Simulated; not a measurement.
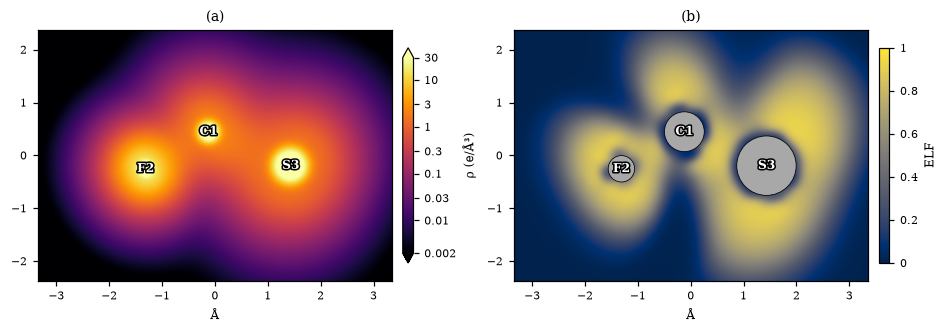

Figure. CFS (charge −1, triplet). (a) total electron density; (b) ELF on the molecular plane. Grey discs cover the atomic cores in the ELF map.

Geometry: PBE0-D3(BJ)/def2-SVPD; the highest occupied orbital lies above zero, a sign that basis and functional describe the outermost electron poorly.

All numbers below come from an electronic-structure code, isolated molecule in a Gaussian basis; Kohn-Sham density functional theory, functional PBE0.

**What does the map show?**

The section cuts through C, F and S sites.
C–F (1.38 Å): ρ is about 2 e/Å³ halfway, with its minimum of 1.6 e/Å³ about 0.5 Å from C; the ELF peaks at about 0.80 between the atoms: a shared but strongly polarised pair.
C–S (1.68 Å): ρ is about 1.5 e/Å³ halfway; the ELF peaks at about 0.85 between the atoms; a covalent bond.
The ELF also peaks beside S3, F2 and C1, away from the bonds: non-bonding electrons, paired or unpaired.

Timing: the run behind this (3 atoms in its input) needed 9 s (wall time) on one thread of Intel Xeon at 2.5 GHz (Skylake/Cascade Lake). The host was shared, and the program was a development build.
